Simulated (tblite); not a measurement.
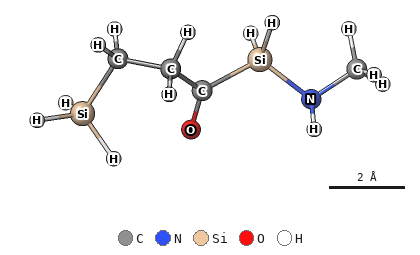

**Figure 1.** The starting structure (ball-and-stick view, seen at a tilt).

# Run report: C₄H₁₃NOSi₂, geometry relaxation

The run: geometry relaxation of C₄H₁₃NOSi₂. Method and program: GFN2-xTB geometry optimisation, gas phase (tblite 0.8.0).

It belongs to a series of runs on one base structure; here: Si replaced by C.

What the program printed:
```
step      E/eV     max force
  0    -696.55268    2.581
  1    -696.81895    2.265
  2    -696.89615    1.324
  3    -696.94852    0.522
  4    -697.00242    0.513
  5    -697.02840    0.504
  6    -697.06040    0.364
  7    -697.08462    0.352
  8    -697.11182    0.396
  9    -697.13492    0.363
 10    -697.15405    0.278
 11    -697.16996    0.327
 12    -697.18430    0.354
 13    -697.19907    0.273
 14    -697.21278    0.259
 15    -697.22394    0.241
 16    -697.23172    0.313
 17    -697.23977    0.257
 18    -697.24657    0.205
 19    -697.25290    0.138
 20    -697.25608    0.129
 21    -697.26032    0.155
 22    -697.26451    0.164
 23    -697.26970    0.165
 24    -697.27457    0.131
 25    -697.27897    0.175
 26    -697.28322    0.164
 27    -697.28784    0.170
 28    -697.29263    0.181
 29    -697.29759    0.180
 30    -697.30299    0.203
 31    -697.30990    0.212
 32    -697.31868    0.250
 33    -697.32873    0.256
 34    -697.33662    0.184
 35    -697.34241    0.177
 36    -697.34707    0.189
 37    -697.35242    0.175
 38    -697.35741    0.154
 39    -697.36224    0.160
 40    -697.36715    0.151
 41    -697.37310    0.148
 42    -697.37888    0.168
 43    -697.38448    0.211
 44    -697.38934    0.177
 45    -697.39438    0.172
 46    -697.39910    0.170
 47    -697.40324    0.149
 48    -697.40641    0.155
 49    -697.40896    0.180
 50    -697.41103    0.116
 51    -697.41291    0.091
 52    -697.41473    0.120
 53    -697.41685    0.174
 54    -697.41944    0.186
 55    -697.42225    0.121
 56    -697.42493    0.113
 57    -697.42760    0.136
 58    -697.43070    0.175
 59    -697.43478    0.192
 60    -697.44023    0.166
 61    -697.44651    0.186
 62    -697.45183    0.189
 63    -697.45671    0.187
 64    -697.46103    0.156
 65    -697.46447    0.133
 66    -697.46728    0.127
 67    -697.47046    0.125
 68    -697.47358    0.134
 69    -697.47653    0.103
 70    -697.47865    0.081
 71    -697.48018    0.075
 72    -697.48137    0.066
 73    -697.48243    0.067
 74    -697.48338    0.067
 75    -697.48436    0.093
 76    -697.48537    0.072
 77    -697.48635    0.077
 78    -697.48704    0.065
 79    -697.48759    0.056
 80    -697.48834    0.061
 81    -697.48910    0.054
 82    -697.48974    0.052
 83    -697.49016    0.044
 84    -697.49049    0.039
 85    -697.49086    0.038
 86    -697.49127    0.048
 87    -697.49171    0.049
 88    -697.49222    0.067
 89    -697.49292    0.080
 90    -697.49394    0.080
 91    -697.49535    0.103
 92    -697.49697    0.101
 93    -697.49848    0.093
 94    -697.49983    0.089
 95    -697.50091    0.123
 96    -697.50274    0.135
 97    -697.50448    0.100
 98    -697.50713    0.072
 99    -697.50797    0.067
100    -697.50970    0.097
101    -697.51111    0.087
102    -697.51234    0.095
103    -697.51331    0.060
104    -697.51388    0.061
105    -697.51438    0.077
106    -697.51504    0.099
107    -697.51603    0.091
108    -697.51700    0.070
109    -697.51767    0.058
110    -697.51820    0.052
111    -697.51891    0.079
112    -697.51981    0.080
113    -697.52097    0.092
114    -697.52240    0.102
115    -697.52415    0.086
116    -697.52599    0.101
117    -697.52751    0.104
118    -697.52859    0.077
119    -697.52960    0.071
120    -697.53069    0.072
121    -697.53157    0.086
122    -697.53251    0.074
123    -697.53340    0.067
124    -697.53446    0.062
125    -697.53545    0.063
126    -697.53621    0.046
127    -697.53670    0.066
128    -697.53713    0.054
129    -697.53761    0.053
130    -697.53825    0.052
131    -697.53879    0.047
132    -697.53945    0.053
133    -697.54031    0.054
134    -697.54125    0.057
135    -697.54211    0.065
136    -697.54281    0.059
137    -697.54339    0.058
138    -697.54387    0.053
139    -697.54429    0.049
140    -697.54473    0.054
141    -697.54535    0.060
142    -697.54613    0.064
143    -697.54716    0.066
144    -697.54801    0.063
145    -697.54859    0.056
146    -697.54905    0.051
147    -697.54957    0.043
148    -697.55021    0.050
149    -697.55077    0.060
150    -697.55120    0.071
151    -697.55162    0.055
152    -697.55211    0.032
153    -697.55235    0.029
154    -697.55253    0.027
155    -697.55264    0.022
156    -697.55273    0.016
157    -697.55281    0.017
158    -697.55289    0.020
159    -697.55298    0.023
160    -697.55312    0.028
161    -697.55331    0.034
162    -697.55355    0.037
163    -697.55377    0.028
164    -697.55394    0.032
165    -697.55408    0.030
166    -697.55425    0.035
167    -697.55447    0.035
168    -697.55474    0.048
169    -697.55505    0.039
170    -697.55543    0.047
171    -697.55597    0.059
172    -697.55698    0.082
173    -697.55848    0.087
174    -697.56033    0.089
175    -697.56217    0.120
176    -697.56364    0.111
177    -697.56505    0.122
178    -697.56729    0.157
179    -697.57029    0.155
180    -697.57189    0.151
181    -697.57356    0.156
182    -697.57575    0.127
183    -697.57858    0.109
184    -697.58072    0.127
185    -697.58246    0.153
186    -697.58408    0.117
187    -697.58508    0.092
188    -697.58599    0.054
189    -697.58687    0.079
190    -697.58741    0.053
191    -697.58780    0.049
192    -697.58807    0.037
193    -697.58832    0.045
194    -697.58854    0.034
195    -697.58880    0.031
196    -697.58899    0.036
197    -697.58914    0.030
198    -697.58929    0.030
199    -697.58941    0.031
200    -697.58953    0.030
201    -697.58965    0.022
202    -697.58976    0.019
203    -697.58983    0.019
204    -697.58990    0.015
205    -697.58995    0.016
206    -697.59002    0.016
207    -697.59009    0.018
208    -697.59013    0.017
209    -697.59017    0.014
210    -697.59021    0.013
211    -697.59026    0.013
212    -697.59032    0.014
213    -697.59037    0.013
214    -697.59041    0.018
215    -697.59046    0.021
216    -697.59050    0.017
217    -697.59052    0.011
218    -697.59054    0.009
```

Trajectory as extended XYZ (Å, eV, eV/Å), 5 of the 219 frames kept, from step=0 to step=218:
```
21
Properties=species:S:1:pos:R:3:forces:R:3 step=0 energy=-696.55268
C     3.9887   -0.1350   -0.0665    0.2800  -0.6230   0.2430
N     2.7141   -0.6704   -0.5521   -0.8870   0.3720   1.1680
Si    1.4325    0.4389   -0.0704    2.2630   0.7880  -0.8140
C    -0.2507   -0.2558   -0.0792   -1.5990  -1.8690  -0.7810
O    -0.5716   -0.9931   -1.0103    0.1190   0.7470   0.7520
C    -1.1800    0.0508    1.0537    0.5070   0.3780   1.2470
C    -2.4816    0.6585    0.6243   -0.9120   1.2260   1.4870
Si   -3.4931   -0.3832   -0.5037   -0.7850  -0.9480  -1.9110
H     3.9192    0.9517    0.1540    0.2480  -0.8750  -0.3900
H     4.7419   -0.3707   -0.8286    0.0190   0.3950   0.1840
H     4.2781   -0.6755    0.8605    0.0170   0.5350  -0.3540
H     2.6097   -1.6497   -0.2310    0.0460   0.8150  -0.5560
H     1.7141    0.9696    1.2695   -0.0940   0.1070   0.1370
H     1.4620    1.5672   -1.0689    0.0310  -0.4780   0.4140
H    -0.6666    0.7920    1.7305   -0.2940  -0.8250  -0.3410
H    -1.4290   -0.8741    1.6434    0.4940   0.6400  -0.5620
H    -3.0999    0.7735    1.5719    0.6840   0.2650  -0.8730
H    -2.3688    1.6670    0.1818    0.2260  -0.4310   0.4190
H    -2.8034   -1.6351   -0.8374   -0.4660   0.0980   0.1480
H    -4.8276   -0.6316    0.0603    0.0750  -0.0310   0.0600
H    -3.6969    0.4217   -1.7475    0.0270  -0.2880   0.3210
21
Properties=species:S:1:pos:R:3:forces:R:3 step=54 energy=-697.41944
C     4.0031   -0.3273   -0.1064   -0.0060  -0.0170   0.0350
N     2.5732   -0.5155   -0.1374   -0.0350   0.0070  -0.0150
Si    1.4494    0.7597    0.0034   -0.0430  -0.0100  -0.0140
C    -0.3067   -0.0193   -0.0737    0.0040   0.0480   0.0550
O    -0.7636   -0.4814   -1.0998    0.0600   0.0170   0.0520
C    -1.1824    0.0562    1.1472    0.0700  -0.0080   0.0080
C    -2.5408    0.5944    0.7196    0.0070  -0.0230   0.0090
Si   -3.3428   -0.5292   -0.5936   -0.1090  -0.1080  -0.1050
H     4.2198    0.7152    0.1085   -0.0100   0.0040   0.0170
H     4.4701   -0.5834   -1.0602   -0.0090  -0.0280  -0.0110
H     4.4456   -0.9413    0.6805    0.0900  -0.0390  -0.0050
H     2.3038   -1.4433   -0.4240   -0.0080   0.0220  -0.0060
H     1.5786    1.4031    1.3227    0.0440   0.0020  -0.0650
H     1.5873    1.7704   -1.0561   -0.0640  -0.0090   0.0210
H    -0.7202    0.6633    1.9277    0.0140   0.0140  -0.0250
H    -1.2890   -0.9663    1.5246   -0.0170   0.0500   0.0350
H    -3.1893    0.6850    1.5895    0.0130  -0.0100   0.0390
H    -2.3956    1.5998    0.3208   -0.0570   0.0270   0.0300
H    -2.9821   -1.9290   -0.3500   -0.0150   0.0710  -0.0150
H    -4.7958   -0.4078   -0.3250    0.0770  -0.0250  -0.0360
H    -3.1317   -0.0863   -1.9642   -0.0030   0.0180  -0.0050
21
Properties=species:S:1:pos:R:3:forces:R:3 step=109 energy=-697.51767
C     3.8929   -0.5523   -0.1529   -0.0350  -0.0100   0.0030
N     2.4520   -0.5668   -0.0177    0.0010  -0.0110  -0.0250
Si    1.5164    0.8657    0.0593    0.0120  -0.0060   0.0100
C    -0.2948    0.2460   -0.0034   -0.0080   0.0010  -0.0280
O    -0.7086   -0.2890   -1.0130   -0.0150   0.0150   0.0040
C    -1.1965    0.4326    1.1736   -0.0030   0.0260  -0.0010
C    -2.6597    0.5011    0.7684    0.0010  -0.0370  -0.0070
Si   -3.1227   -0.6807   -0.6647    0.0180   0.0090   0.0020
H     4.2955    0.2070    0.5138    0.0040   0.0100  -0.0240
H     4.2134   -0.3216   -1.1738    0.0170   0.0040   0.0140
H     4.3064   -1.5205    0.1281   -0.0040  -0.0120   0.0250
H     2.0403   -1.3725   -0.4680    0.0230   0.0110  -0.0370
H     1.7946    1.5164    1.3428    0.0240  -0.0060  -0.0090
H     1.6580    1.8301   -1.0418    0.0130   0.0060   0.0150
H    -0.8751    1.3036    1.7468    0.0100   0.0420   0.0390
H    -1.0178   -0.4489    1.7989   -0.0080  -0.0150   0.0230
H    -3.2765    0.2818    1.6381   -0.0300   0.0040   0.0070
H    -2.8949    1.5243    0.4693    0.0090  -0.0310  -0.0070
H    -2.5512   -2.0186   -0.5232    0.0220   0.0280   0.0260
H    -4.5748   -0.8668   -0.4506   -0.0510  -0.0140  -0.0140
H    -3.0057   -0.0539   -1.9759   -0.0010  -0.0140  -0.0160
21
Properties=species:S:1:pos:R:3:forces:R:3 step=164 energy=-697.55394
C     3.7698   -0.7306   -0.2093   -0.0050   0.0150   0.0000
N     2.3460   -0.4981   -0.2770    0.0010  -0.0120  -0.0010
Si    1.5533    0.9381    0.2012   -0.0120  -0.0230  -0.0060
C    -0.2932    0.4635   -0.0118    0.0000   0.0080   0.0040
O    -0.6746   -0.0525   -1.0435    0.0300   0.0020   0.0100
C    -1.2436    0.6782    1.1234   -0.0010   0.0020  -0.0010
C    -2.6944    0.5402    0.6943    0.0090   0.0090   0.0000
Si   -2.9686   -0.8621   -0.5773    0.0130  -0.0050  -0.0030
H     4.1814   -0.1511    0.6133    0.0020   0.0030   0.0050
H     4.2869   -0.4352   -1.1277   -0.0080   0.0010  -0.0040
H     3.9660   -1.7887   -0.0253    0.0120   0.0090  -0.0090
H     1.9037   -1.0620   -0.9889   -0.0140  -0.0170  -0.0080
H     1.8601    1.1807    1.6126    0.0020  -0.0030   0.0010
H     1.8051    2.1623   -0.5761   -0.0070   0.0060   0.0110
H    -1.0242    1.6391    1.5978   -0.0030  -0.0050   0.0020
H    -0.9871   -0.1007    1.8504    0.0100   0.0080   0.0130
H    -3.3106    0.3694    1.5756   -0.0100   0.0130  -0.0010
H    -3.0261    1.4823    0.2568    0.0010   0.0050  -0.0050
H    -2.0985   -2.0094   -0.3215    0.0040  -0.0160   0.0010
H    -4.3281   -1.3523   -0.2572   -0.0240   0.0020  -0.0050
H    -3.0324   -0.3941   -1.9556    0.0010  -0.0020  -0.0020
21
Properties=species:S:1:pos:R:3:forces:R:3 step=218 energy=-697.59054
C     3.8334   -0.5537   -0.5275    0.0020  -0.0030  -0.0030
N     2.4059   -0.4825   -0.3422    0.0050   0.0030  -0.0020
Si    1.5677    0.6645    0.5946   -0.0030  -0.0030  -0.0020
C    -0.2578    0.2127    0.2456   -0.0070  -0.0020   0.0000
O    -0.5392   -0.5431   -0.6630    0.0030  -0.0010  -0.0010
C    -1.3342    0.7841    1.1128    0.0000  -0.0020  -0.0010
C    -2.6932    0.7137    0.4354    0.0010   0.0010   0.0030
Si   -2.9781   -0.9373   -0.4891   -0.0040   0.0040   0.0010
H     4.3230   -0.0240    0.2861   -0.0020   0.0000   0.0010
H     4.1476   -0.0988   -1.4722    0.0030   0.0060   0.0040
H     4.1687   -1.5928   -0.5188    0.0020  -0.0070   0.0000
H     1.8900   -1.0002   -1.0399    0.0030   0.0040  -0.0010
H     1.8686    0.4970    2.0204    0.0010   0.0020   0.0050
H     1.7538    2.0822    0.2428    0.0000   0.0020  -0.0020
H    -1.0582    1.7970    1.4189    0.0020  -0.0030  -0.0010
H    -1.3287    0.1648    2.0171    0.0010   0.0050  -0.0050
H    -3.4726    0.8682    1.1799   -0.0030  -0.0040   0.0020
H    -2.7735    1.5356   -0.2770    0.0010   0.0080  -0.0020
H    -2.3757   -2.0665    0.2180    0.0010  -0.0060   0.0000
H    -4.4387   -1.1495   -0.3664   -0.0070   0.0000  -0.0040
H    -2.7177   -0.8546   -1.9214   -0.0010  -0.0040   0.0080
```

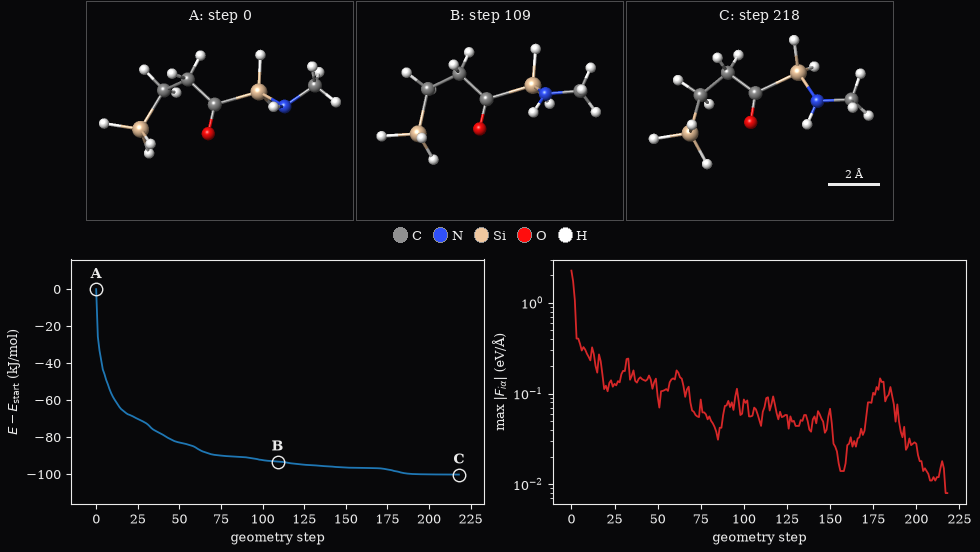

**Figure 2.** Frames of the relaxation (ball-and-stick view, seen at a tilt) above the curves, on which the letters mark them (steps are counted from 0).

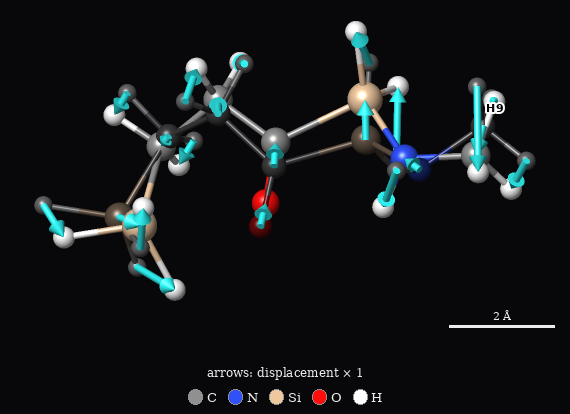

**Figure 3.** Start (faint) and end (solid) with the displacements as teal arrows, at true length (ball-and-stick view, seen at a tilt). The two geometries are laid on each other by the best rigid fit. The energy falls by 100.1 kJ/mol in 218 geometry steps. The largest force component goes from 2.3 to 0.008 eV/Å. H11 moves most after the best rigid fit: 1.69 Å. Largest moves by element: H 1.69 Å, Si 0.77 Å, C 0.70 Å, O 0.59 Å, N 0.42 Å. Among the contacts that change: Si3–C4 1.821 → 1.913 Å, C7–Si8 1.839 → 1.914 Å, N2–Si3 1.762 → 1.702 Å, C7–H17 1.137 → 1.089 Å. Among the angles that change: C1–N2–Si3 108.2° → 126.3°, N2–Si3–C4 115.5° → 102.1°, N2–Si3–H14 106.0° → 117.1°. (Atoms are counted from 1 in the order of the input.)

The run was set up as follows.

Input file:
```
{"job": {"kind": "relax", "xc": "GFN2-xTB", "basis": "xTB"}, "charge": 0, "multiplicity": 1}
C      3.988700    -0.135000    -0.066500
N      2.714100    -0.670400    -0.552100
Si     1.432500     0.438900    -0.070400
C     -0.250700    -0.255800    -0.079200
O     -0.571600    -0.993100    -1.010300
C     -1.180000     0.050800     1.053700
C     -2.481600     0.658500     0.624300
Si    -3.493100    -0.383200    -0.503700
H      3.919200     0.951700     0.154000
H      4.741900    -0.370700    -0.828600
H      4.278100    -0.675500     0.860500
H      2.609700    -1.649700    -0.231000
H      1.714100     0.969600     1.269500
H      1.462000     1.567200    -1.068900
H     -0.666600     0.792000     1.730500
H     -1.429000    -0.874100     1.643400
H     -3.099900     0.773500     1.571900
H     -2.368800     1.667000     0.181800
H     -2.803400    -1.635100    -0.837400
H     -4.827600    -0.631600     0.060300
H     -3.696900     0.421700    -1.747500
```

The first line tells a small driver script what to run in tblite; the rest is the geometry in Å.

Launch command:
```bash
OMP_NUM_THREADS=1 python <driver script> task.json out
```

Key numbers:

| quantity | value |
| --- | --- |
| outcome | converged |
| total energy | −697.5905 eV |
| hardware | 1 CPU thread, shared host |
| wall time | 9.5 s (CPU time 6.2 s; the host was busy) |
| peak memory | 0.18 GiB |

Hardware: one thread of Intel Xeon at 2.5 GHz. The machine was shared with other jobs.
